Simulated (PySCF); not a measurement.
C19H11N: excited-state calculation

- system: C19H11N, SMILES C1=Cc2cc3ccnc4c5ccccc5cc(c2=C1)c34
- method: TDA B3LYP/6-31G*, vertical, gas phase, core orbitals frozen in the response, virtual orbitals cut by energy (PySCF 2.14.0)

The geometry comes from this level: GFN2-xTB.

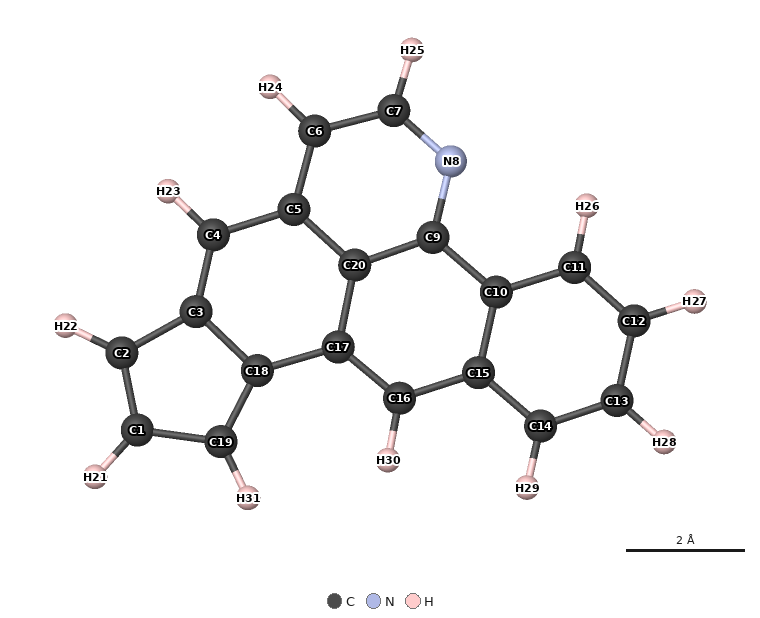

The input geometry (ball-and-stick view, seen at a tilt; atoms are numbered from 1 in the order of the input).

## Summary

- outcome: converged
- total energy: −785.384664 hartree
- HOMO: −5.19 eV
- LUMO: −2.71 eV
- dipole moment: 0.73 D
- mean polarisability: 229.95 a.u.
- lowest singlet excitation: 2.15 eV
- hardware: 1 CPU thread, shared host
- wall time: 51 s
- peak memory: 0.61 GiB

## Input
```
{"job": {"kind": "uv", "basis": "6-31G*", "grid": 1, "kgrid": 0, "vcut": 1.5, "nstates": 6, "ntriplets": 2, "tda": true, "delta": [], "pop": true, "xc": "B3LYP"}, "charge": 0, "multiplicity": 1}
C      3.928920    -2.034956    -0.898928
C      4.229387    -0.724388    -0.746583
C      2.997897    -0.024849    -0.454309
C      2.744061     1.279778    -0.219446
C      1.398464     1.708884     0.048385
C      1.085585     3.041161     0.295779
C     -0.238253     3.386153     0.547207
N     -1.226538     2.522137     0.565932
C     -0.962811     1.230525     0.331065
C     -2.060046     0.299386     0.355848
C     -3.370227     0.716322     0.615548
C     -4.401175    -0.191775     0.632963
C     -4.151688    -1.545223     0.391074
C     -2.875893    -1.976539     0.134256
C     -1.801197    -1.069012     0.110212
C     -0.480340    -1.501422    -0.153022
C      0.580566    -0.629155    -0.181270
C      1.932812    -1.028200    -0.445640
C      2.512089    -2.233809    -0.714952
C      0.343066     0.762591     0.064333
H      4.619364    -2.828410    -1.123207
H      5.193881    -0.258727    -0.821840
H      3.529714     2.022786    -0.224521
H      1.859454     3.793795     0.292746
H     -0.512114     4.415656     0.743506
H     -3.541815     1.764846     0.799346
H     -5.409957     0.136089     0.834308
H     -4.968733    -2.251101     0.406809
H     -2.674735    -3.021320    -0.053840
H     -0.314803    -2.552989    -0.336690
H      2.027851    -3.190540    -0.786290
```

The first line tells a small driver script what to run in PySCF; the rest is the geometry in Å.

Launched with:
```bash
OMP_NUM_THREADS=1 python <driver script> task.json out
```

## Output
```
start: PBE on a coarse grid of 26986 points
cycle   1  E = -784.4690606441  dE =  3.622e+00  |g| = 7.390e-01  |ddm| = 7.394e+00
cycle   2  E = -784.2847942299  dE =  1.843e-01  |g| = 1.080e+00  |ddm| = 2.755e+00
cycle   3  E = -784.5362271549  dE = -2.514e-01  |g| = 5.240e-01  |ddm| = 2.109e+00
cycle   4  E = -784.6274941878  dE = -9.127e-02  |g| = 1.083e-01  |ddm| = 7.985e-01
cycle   5  E = -784.6295238993  dE = -2.030e-03  |g| = 7.402e-02  |ddm| = 2.302e-01
cycle   6  E = -784.6309830159  dE = -1.459e-03  |g| = 3.154e-02  |ddm| = 1.370e-01
cycle   7  E = -784.6312641065  dE = -2.811e-04  |g| = 1.326e-02  |ddm| = 5.649e-02
cycle   8  E = -784.6313111525  dE = -4.705e-05  |g| = 4.669e-03  |ddm| = 2.108e-02
final grid: 119292 points
cycle   9  E = -785.3843114385  dE = -6.167e-03  |g| = 3.566e-02  |ddm| = 4.202e-01
cycle  10  E = -785.3837069464  dE =  6.045e-04  |g| = 6.222e-02  |ddm| = 1.406e-01
cycle  11  E = -785.3846330797  dE = -9.261e-04  |g| = 1.046e-02  |ddm| = 8.646e-02
cycle  12  E = -785.3846586965  dE = -2.562e-05  |g| = 3.972e-03  |ddm| = 1.754e-02
cycle  13  E = -785.3846619992  dE = -3.303e-06  |g| = 1.826e-03  |ddm| = 6.610e-03
cycle  14  E = -785.3846636363  dE = -1.637e-06  |g| = 4.084e-04  |ddm| = 2.681e-03
cycle  15  E = -785.3846633662  dE =  2.702e-07  |g| = 1.940e-04  |ddm| = 7.246e-04
cycle  16  E = -785.3846635990  dE = -2.328e-07  |g| = 7.374e-05  |ddm| = 3.438e-04
converged SCF energy = -785.3846635990

Static polarisability (au): isotropic 229.946, principal 59.098 261.149 369.590

Singlet excitations
state   eV       nm        f      main configurations
  1   2.1525    576.0   0.12044   H->L 0.87
  2   2.9883    414.9   0.06431   H-1->L 0.82, H->L+1 0.09
  3   3.4070    363.9   0.00093   H-3->L 0.99
  4   3.4636    358.0   0.15523   H-2->L 0.72
  5   3.7759    328.4   0.14355   H->L+1 0.79
  6   3.8805    319.5   0.01161   H-4->L 0.87

Triplet excitations (Tamm-Dancoff, eV): 1.1937 2.1860
```

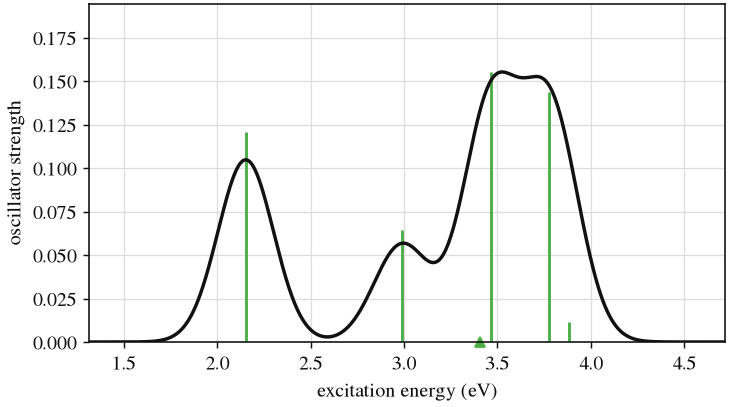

Computed excitations as sticks (degenerate states added up, dark ones marked on the axis), with a Gaussian envelope of 0.35 eV full width at half maximum, scaled to the tallest. Of the 6 states the lowest lies at 2.15 eV (f = 0.120); the strongest line is at 3.46 eV, or 358 nm (f = 0.155).

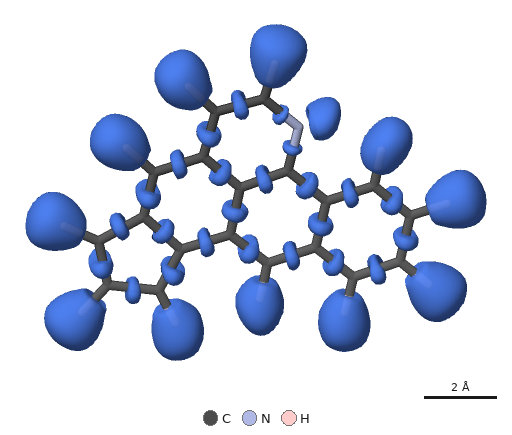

Isosurface of the electron localisation function at 0.85 (blue), seen at a tilt. Only the valence region is drawn (cores and ρ < 0.01 e/Å³ removed). Values along the shortest contacts: C–N (1.31 Å): the ELF peaks at about 0.90 between the atoms; a double or triple bond. C–C (1.35 Å): the ELF peaks at about 0.95 between the atoms (a multiple bond by its length, whose ELF region spreads away from the axis).

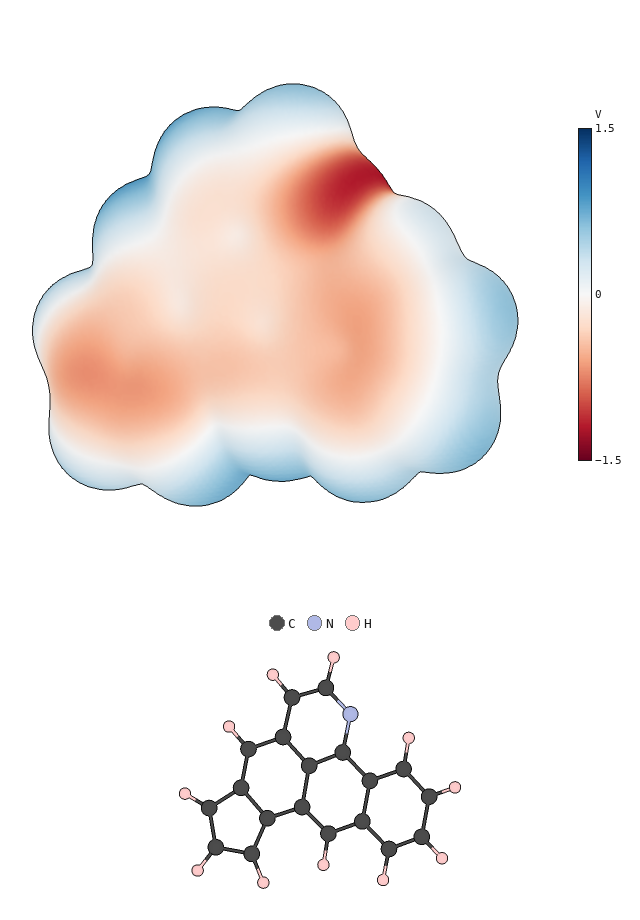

The electrostatic potential painted on the density surface at 0.001 e/bohr³, seen at a tilt; the colour scale runs from red (negative) to blue (positive). The bare structure is drawn below in the same view. Its dipole moment is 0.73 D.

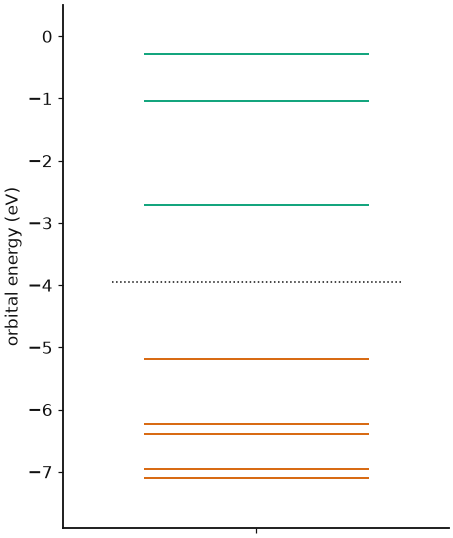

Orbital energies near the frontier; the dotted line parts filled from empty levels, and levels within 0.02 eV of each other stand side by side. Highest filled −5.19 eV, lowest empty −2.71 eV, 2.48 eV apart.

Hardware: one thread of Arm Neoverse V1. The machine was shared with other jobs.
